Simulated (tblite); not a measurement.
**C7H13NOSi: geometry relaxation**

The run: geometry relaxation of C7H13NOSi. Method and program: GFN2-xTB geometry optimisation, gas phase (tblite 0.8.0).

It belongs to a series of runs on one base structure; here: H on C replaced by CH=NMe.

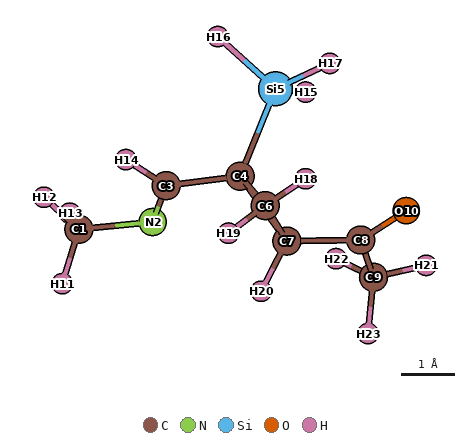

Figure 1. The starting structure (ball-and-stick view, seen at a tilt; atoms are numbered from 1 in the order of the input). Bond lengths as drawn: C–C 1.48 to 1.53 Å, C–H 1.08 to 1.11 Å, C–N 1.28 to 1.45 Å, C–O 1.21 Å, C–Si 1.88 Å and H–Si 1.48 to 1.49 Å.

### The input
```
{"job": {"kind": "relax", "xc": "GFN2-xTB", "basis": "xTB"}, "charge": 0, "multiplicity": 1}
C     -2.945900    -1.738100     0.394400
N     -1.651100    -1.135300     0.130600
C     -1.520200     0.078300     0.520100
C     -0.227900     0.749400     0.281600
Si    -0.276000     1.888600    -1.208000
C      0.595900     1.198100     1.470500
C      1.046800     0.002300     0.668800
C      2.277900     0.042100    -0.168000
C      2.581800    -1.232000    -0.918600
O      2.965600     1.041100    -0.231000
H     -2.851800    -2.557900     1.109400
H     -3.698300    -1.034000     0.792700
H     -3.357000    -2.145900    -0.527400
H     -2.325600     0.666300     1.002900
H      0.092800     1.155400    -2.444100
H     -1.652000     2.434500    -1.359500
H      0.635100     3.051900    -1.029800
H      1.200300     2.096300     1.407900
H      0.224000     1.019600     2.480900
H      0.913500    -0.962700     1.166700
H      3.382400    -1.040500    -1.628400
H      1.691300    -1.554000    -1.470900
H      2.893700    -1.996600    -0.202800
```

The first line tells a small driver script what to run in tblite; the rest is the geometry in Å.

Run on 1 CPU thread, shared host.

Launched with:
```bash
OMP_NUM_THREADS=1 python <driver script> task.json out
```

### The program's output
```
step      E/eV     max force
  0    -823.91102    2.023
  1    -823.98883    1.431
  2    -824.02918    0.463
  3    -824.04292    0.285
  4    -824.05448    0.316
  5    -824.06073    0.356
  6    -824.06821    0.240
  7    -824.07518    0.221
  8    -824.07952    0.217
  9    -824.08467    0.202
 10    -824.08907    0.195
 11    -824.09302    0.132
 12    -824.09639    0.147
 13    -824.09939    0.122
 14    -824.10235    0.146
 15    -824.10589    0.158
 16    -824.11026    0.172
 17    -824.11505    0.150
 18    -824.11959    0.132
 19    -824.12371    0.124
 20    -824.12782    0.152
 21    -824.13204    0.135
 22    -824.13588    0.153
 23    -824.13956    0.136
 24    -824.14354    0.139
 25    -824.14763    0.126
 26    -824.15119    0.114
 27    -824.15391    0.094
 28    -824.15623    0.101
 29    -824.15860    0.129
 30    -824.16026    0.230
 31    -824.16246    0.131
 32    -824.16415    0.117
 33    -824.16703    0.096
 34    -824.16910    0.140
 35    -824.17256    0.164
 36    -824.17562    0.143
 37    -824.17961    0.151
 38    -824.18452    0.181
 39    -824.18969    0.329
 40    -824.19381    0.326
 41    -824.20030    0.194
 42    -824.20782    0.329
 43    -824.21429    0.311
 44    -824.22480    0.408
 45    -824.23281    0.467
 46    -824.24062    0.281
 47    -824.24851    0.255
 48    -824.25803    0.231
 49    -824.26416    0.232
 50    -824.26932    0.232
 51    -824.27220    0.182
 52    -824.27452    0.101
 53    -824.27626    0.077
 54    -824.27778    0.108
 55    -824.27934    0.132
 56    -824.28126    0.109
 57    -824.28350    0.091
 58    -824.28571    0.105
 59    -824.28759    0.116
 60    -824.28924    0.117
 61    -824.29097    0.085
 62    -824.29287    0.096
 63    -824.29505    0.102
 64    -824.29750    0.131
 65    -824.30027    0.161
 66    -824.30320    0.128
 67    -824.30599    0.104
 68    -824.30821    0.091
 69    -824.30999    0.088
 70    -824.31147    0.077
 71    -824.31307    0.073
 72    -824.31467    0.075
 73    -824.31608    0.072
 74    -824.31741    0.087
 75    -824.31870    0.111
 76    -824.32003    0.139
 77    -824.32142    0.143
 78    -824.32279    0.106
 79    -824.32409    0.073
 80    -824.32525    0.079
 81    -824.32616    0.061
 82    -824.32684    0.059
 83    -824.32736    0.058
 84    -824.32785    0.055
 85    -824.32834    0.061
 86    -824.32878    0.052
 87    -824.32914    0.060
 88    -824.32944    0.052
 89    -824.32977    0.064
 90    -824.33008    0.052
 91    -824.33042    0.042
 92    -824.33071    0.038
 93    -824.33094    0.039
 94    -824.33117    0.033
 95    -824.33145    0.038
 96    -824.33175    0.040
 97    -824.33201    0.036
 98    -824.33218    0.029
 99    -824.33231    0.023
100    -824.33245    0.029
101    -824.33259    0.031
102    -824.33270    0.026
103    -824.33281    0.020
104    -824.33292    0.024
105    -824.33305    0.034
106    -824.33320    0.032
107    -824.33332    0.025
108    -824.33340    0.019
109    -824.33349    0.025
110    -824.33358    0.029
111    -824.33368    0.032
112    -824.33379    0.027
113    -824.33393    0.038
114    -824.33408    0.048
115    -824.33422    0.038
116    -824.33433    0.024
117    -824.33443    0.022
118    -824.33452    0.024
119    -824.33462    0.026
120    -824.33472    0.020
121    -824.33481    0.022
122    -824.33492    0.030
123    -824.33503    0.033
124    -824.33513    0.023
125    -824.33521    0.019
126    -824.33527    0.019
127    -824.33533    0.029
128    -824.33540    0.032
129    -824.33546    0.023
130    -824.33551    0.017
131    -824.33557    0.020
132    -824.33561    0.018
133    -824.33564    0.014
134    -824.33567    0.011
135    -824.33569    0.014
136    -824.33573    0.020
137    -824.33579    0.023
138    -824.33585    0.023
139    -824.33594    0.022
140    -824.33603    0.024
141    -824.33613    0.023
142    -824.33621    0.020
143    -824.33627    0.020
144    -824.33633    0.019
145    -824.33639    0.017
146    -824.33645    0.016
147    -824.33650    0.015
148    -824.33654    0.019
149    -824.33659    0.021
150    -824.33665    0.017
151    -824.33670    0.019
152    -824.33675    0.019
153    -824.33681    0.014
154    -824.33686    0.019
155    -824.33693    0.020
156    -824.33699    0.017
157    -824.33706    0.022
158    -824.33713    0.022
159    -824.33722    0.026
160    -824.33730    0.024
161    -824.33738    0.019
162    -824.33746    0.017
163    -824.33757    0.027
164    -824.33769    0.036
165    -824.33787    0.039
166    -824.33808    0.033
167    -824.33828    0.034
168    -824.33843    0.030
169    -824.33845    0.070
170    -824.33860    0.025
171    -824.33866    0.016
172    -824.33876    0.017
173    -824.33880    0.020
174    -824.33886    0.026
175    -824.33893    0.036
176    -824.33904    0.023
177    -824.33914    0.025
178    -824.33926    0.022
179    -824.33935    0.023
180    -824.33940    0.027
181    -824.33945    0.024
182    -824.33950    0.016
183    -824.33955    0.014
184    -824.33958    0.012
185    -824.33961    0.015
186    -824.33964    0.015
187    -824.33967    0.016
188    -824.33970    0.014
189    -824.33974    0.014
190    -824.33976    0.012
191    -824.33979    0.011
192    -824.33982    0.014
193    -824.33985    0.016
194    -824.33988    0.013
195    -824.33991    0.012
196    -824.33994    0.010
197    -824.33996    0.012
198    -824.33998    0.013
199    -824.34001    0.018
200    -824.34005    0.019
201    -824.34009    0.016
202    -824.34018    0.017
203    -824.34022    0.016
204    -824.34031    0.020
205    -824.34038    0.023
206    -824.34043    0.018
207    -824.34048    0.014
208    -824.34051    0.009
```

### Trajectory as extended XYZ (Å, eV, eV/Å), 5 of the 209 frames kept, from step=0 to step=208
```
23
Properties=species:S:1:pos:R:3:forces:R:3 step=0 energy=-823.91102
C    -2.9459   -1.7381    0.3944    0.0080   0.1070  -0.1410
N    -1.6511   -1.1353    0.1306   -1.2040   1.2310   1.0620
C    -1.5202    0.0783    0.5201    0.5330  -1.3930  -0.5390
C    -0.2279    0.7494    0.2816    0.3980   0.1110   0.8620
Si   -0.2760    1.8886   -1.2080    0.1980   0.7350  -0.8750
C     0.5959    1.1981    1.4705   -0.0170  -0.2040   0.0150
C     1.0468    0.0023    0.6688   -0.2700  -0.2310   0.4170
C     2.2779    0.0421   -0.1680   -0.0450   0.6640   0.0450
C     2.5818   -1.2320   -0.9186   -0.0980   0.2120  -0.0450
O     2.9656    1.0411   -0.2310   -0.1540  -0.3870  -0.1830
H    -2.8518   -2.5579    1.1094    0.2180   0.0170  -0.0860
H    -3.6983   -1.0340    0.7927    0.2680   0.0190   0.0030
H    -3.3570   -2.1459   -0.5274    0.1750  -0.0990  -0.1340
H    -2.3256    0.6663    1.0029    0.2450  -0.1810  -0.1890
H     0.0928    1.1554   -2.4441   -0.1200   0.1010   0.3430
H    -1.6520    2.4345   -1.3595    0.3110  -0.2140   0.1040
H     0.6351    3.0519   -1.0298   -0.2590  -0.4310   0.0220
H     1.2003    2.0963    1.4079   -0.1460  -0.0850  -0.1730
H     0.2240    1.0196    2.4809    0.0260  -0.0310  -0.3190
H     0.9135   -0.9627    1.1667   -0.2010   0.1420  -0.3440
H     3.3824   -1.0405   -1.6284    0.0920  -0.0790   0.0470
H     1.6913   -1.5540   -1.4709    0.1880  -0.0420   0.3260
H     2.8937   -1.9966   -0.2028   -0.1460   0.0360  -0.2180
23
Properties=species:S:1:pos:R:3:forces:R:3 step=52 energy=-824.27452
C    -2.9790   -1.7116    0.5034   -0.0280   0.0110   0.0000
N    -1.6975   -1.0915    0.4017    0.0200  -0.0210   0.0310
C    -1.5590    0.1559    0.4885   -0.0360  -0.0410   0.0160
C    -0.2444    0.7759    0.3101   -0.0560   0.0470  -0.0220
Si   -0.0998    2.0198   -1.1353   -0.0300   0.0470   0.0100
C     0.6347    1.0364    1.4801    0.0220  -0.0540  -0.0430
C     0.9483   -0.1328    0.5694    0.0430   0.0390  -0.0120
C     1.9819    0.0014   -0.4491    0.0080   0.0820  -0.0580
C     2.7493   -1.2378   -0.8110    0.0050   0.0440   0.0430
O     2.1306    1.0537   -1.0517    0.0250  -0.0620   0.0420
H    -2.9137   -2.5262    1.2283    0.0030   0.0680   0.0000
H    -3.7809   -1.0183    0.7928   -0.0170  -0.0110  -0.0140
H    -3.2173   -2.1559   -0.4655   -0.0120   0.0200   0.0150
H    -2.3995    0.8514    0.6416   -0.0170  -0.0280   0.0190
H     0.2045    1.4121   -2.4240   -0.0340  -0.0080   0.0250
H    -1.5015    2.4782   -1.2700   -0.0020  -0.0080   0.0080
H     0.6438    3.1987   -0.7119    0.0480  -0.0400  -0.0140
H     1.3077    1.8826    1.4304   -0.0560  -0.0290   0.0070
H     0.2806    0.8058    2.4773    0.0460  -0.0440  -0.0610
H     0.7602   -1.1250    0.9560   -0.0300   0.0180  -0.0340
H     3.5946   -0.9868   -1.4457    0.0110  -0.0300   0.0030
H     2.0737   -1.8963   -1.3578    0.0220   0.0240   0.0050
H     3.0779   -1.7628    0.0802    0.0630  -0.0220   0.0350
23
Properties=species:S:1:pos:R:3:forces:R:3 step=104 energy=-824.33292
C    -3.1258   -1.6403    0.6096   -0.0010   0.0010   0.0060
N    -1.8081   -1.1137    0.4460    0.0000  -0.0060  -0.0130
C    -1.6145    0.1285    0.4166    0.0020  -0.0100  -0.0150
C    -0.2822    0.7058    0.2111    0.0060  -0.0170  -0.0060
Si   -0.1341    2.0731   -1.1115   -0.0080   0.0030   0.0070
C     0.6166    0.8279    1.3935    0.0160  -0.0080   0.0000
C     0.8925   -0.2441    0.3626   -0.0140   0.0050  -0.0090
C     1.9932   -0.0206   -0.5749   -0.0130  -0.0010   0.0140
C     2.9920   -1.1339   -0.7260   -0.0050   0.0160   0.0120
O     2.0749    1.0156   -1.2089    0.0090   0.0050  -0.0030
H    -3.1242   -2.3075    1.4726   -0.0060   0.0010   0.0130
H    -3.8945   -0.8665    0.7438   -0.0050   0.0090   0.0060
H    -3.3677   -2.2379   -0.2707    0.0110   0.0000  -0.0010
H    -2.4325    0.8596    0.5171    0.0000   0.0090  -0.0130
H    -0.0203    1.5215   -2.4550    0.0110  -0.0060   0.0060
H    -1.4829    2.6841   -1.0609   -0.0040  -0.0090  -0.0030
H     0.7762    3.1308   -0.6954   -0.0100  -0.0010   0.0040
H     1.2967    1.6663    1.4321    0.0110  -0.0030   0.0110
H     0.2673    0.4903    2.3596    0.0070  -0.0020   0.0010
H     0.6926   -1.2656    0.6573    0.0010   0.0230  -0.0070
H     3.8101   -0.8268   -1.3720   -0.0060   0.0000  -0.0110
H     2.4925   -1.9988   -1.1589    0.0010  -0.0010   0.0010
H     3.3775   -1.4209    0.2500   -0.0030  -0.0080   0.0010
23
Properties=species:S:1:pos:R:3:forces:R:3 step=156 energy=-824.33699
C    -3.1372   -1.6289    0.6766   -0.0030  -0.0030   0.0050
N    -1.8145   -1.1176    0.5038   -0.0040   0.0120   0.0100
C    -1.6249    0.1178    0.3629    0.0010   0.0020  -0.0050
C    -0.2884    0.6938    0.1801    0.0010   0.0070  -0.0030
Si   -0.1086    2.0939   -1.1007   -0.0010   0.0100  -0.0030
C     0.5896    0.7717    1.3850   -0.0060   0.0010   0.0030
C     0.8801   -0.2662    0.3268    0.0090   0.0070   0.0130
C     2.0078   -0.0051   -0.5669   -0.0040   0.0090  -0.0030
C     3.0019   -1.1166   -0.7520   -0.0010   0.0040   0.0050
O     2.1190    1.0666   -1.1344    0.0090   0.0030  -0.0070
H    -3.1703   -2.1800    1.6180   -0.0060   0.0000  -0.0020
H    -3.9112   -0.8480    0.6822    0.0040  -0.0110  -0.0040
H    -3.3408   -2.3358   -0.1292    0.0030   0.0040   0.0000
H    -2.4510    0.8466    0.3586    0.0040  -0.0010  -0.0070
H     0.1009    1.5797   -2.4481   -0.0080   0.0040   0.0010
H    -1.4742    2.6678   -1.1225    0.0030  -0.0100   0.0060
H     0.7481    3.1624   -0.6058    0.0020  -0.0080  -0.0030
H     1.2730    1.6050    1.4660   -0.0010  -0.0120  -0.0050
H     0.2161    0.4052    2.3312   -0.0020  -0.0020   0.0010
H     0.6659   -1.2949    0.5797    0.0070  -0.0030   0.0010
H     3.7972   -0.8068   -1.4245    0.0000  -0.0020  -0.0050
H     2.4935   -1.9874   -1.1604   -0.0040  -0.0070  -0.0100
H     3.4231   -1.3965    0.2114   -0.0010  -0.0020   0.0110
23
Properties=species:S:1:pos:R:3:forces:R:3 step=208 energy=-824.34051
C    -3.1265   -1.6158    0.7934   -0.0030  -0.0020   0.0000
N    -1.8094   -1.0716    0.6998   -0.0030  -0.0070   0.0000
C    -1.6315    0.0943    0.2603   -0.0010  -0.0040  -0.0020
C    -0.2975    0.6933    0.1441   -0.0010  -0.0010   0.0040
Si   -0.0763    2.1548   -1.0545    0.0040  -0.0010   0.0000
C     0.5492    0.6990    1.3774    0.0040  -0.0020   0.0000
C     0.8685   -0.2812    0.2810   -0.0040   0.0000  -0.0030
C     2.0146    0.0088   -0.5796    0.0020   0.0030   0.0060
C     2.9998   -1.1070   -0.7896    0.0000  -0.0040   0.0010
O     2.1460    1.0998   -1.1033    0.0060   0.0030  -0.0060
H    -3.3103   -1.8943    1.8324    0.0010   0.0000  -0.0010
H    -3.9111   -0.9235    0.4564    0.0000  -0.0030   0.0010
H    -3.1648   -2.5268    0.1936   -0.0010   0.0060   0.0040
H    -2.4650    0.7333   -0.0689   -0.0030   0.0030  -0.0010
H     0.1455    1.7126   -2.4257   -0.0010   0.0000  -0.0010
H    -1.4334    2.7483   -1.0592    0.0000  -0.0030   0.0000
H     0.7913    3.1822   -0.4979    0.0030   0.0040  -0.0010
H     1.2321    1.5236    1.5215   -0.0020   0.0020   0.0020
H     0.1382    0.2842    2.2869    0.0010   0.0010  -0.0020
H     0.6385   -1.3190    0.4791   -0.0050   0.0000   0.0000
H     3.8192   -0.7771   -1.4227    0.0010   0.0010   0.0040
H     2.4930   -1.9487   -1.2578   -0.0030   0.0000  -0.0070
H     3.3853   -1.4422    0.1712    0.0040   0.0030   0.0010
```

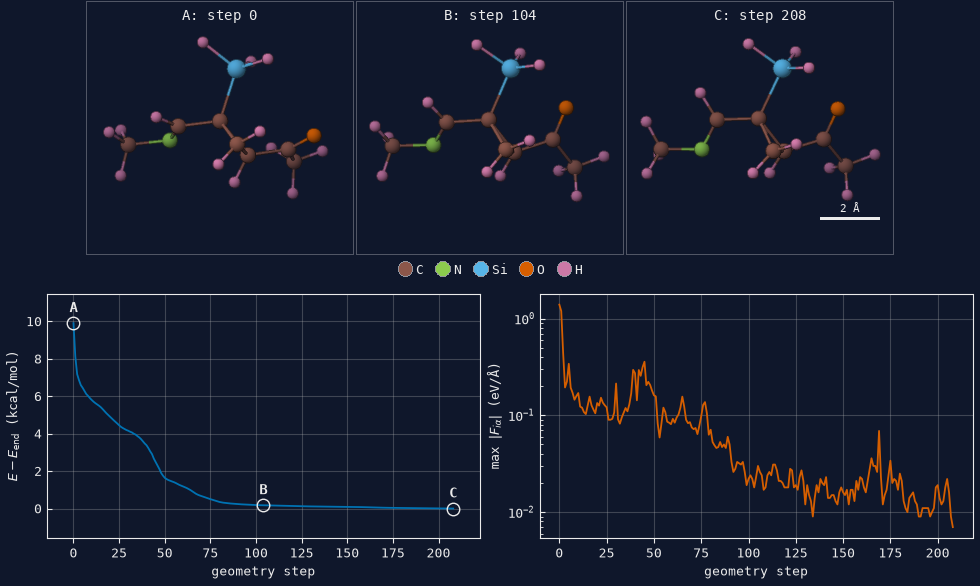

Figure 2. Frames of the relaxation (ball-and-stick view, seen at a tilt) above the curves, on which the letters mark them (steps are counted from 0).

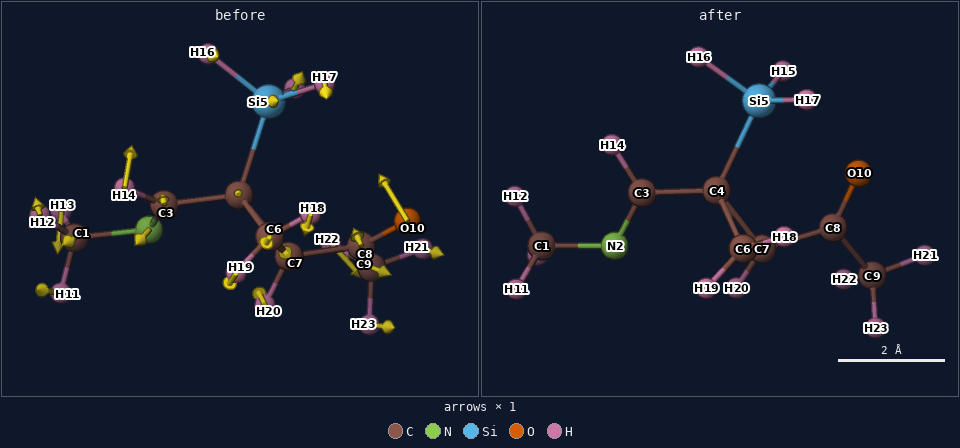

Figure 3. Before (left) and after (right) the relaxation, at one scale (ball-and-stick view, seen at a tilt). The yellow arrows give the displacements, at true length. The energy falls by 9.90 kcal/mol in 208 geometry steps. Largest force component: 1.4 eV/Å at the start, 0.007 eV/Å at the end. The largest move after the best rigid fit is that of O10, 1.21 Å. By element the largest moves are O 1.21 Å, H 1.10 Å, N 0.60 Å, C 0.51 Å, Si 0.34 Å. Among the contacts that change: Si5–H17 1.488 → 1.455 Å, C4–Si5 1.876 → 1.903 Å, C7–C8 1.489 → 1.462 Å, Si5–H15 1.484 → 1.458 Å. Among the angles that change: H15–Si5–H17 109.5° → 118.9°, C4–C7–C8 122.3° → 114.8°, C4–Si5–H16 109.1° → 101.7°. (Atoms are counted from 1 in the order of the input.)

### Results in brief

```csv
quantity,value
outcome,converged
total energy,−824.3405 eV
wall time,6.7 s
peak memory,0.18 GiB
```

Hardware: one thread of Intel Xeon at 2.5 GHz. The machine was shared with other jobs.
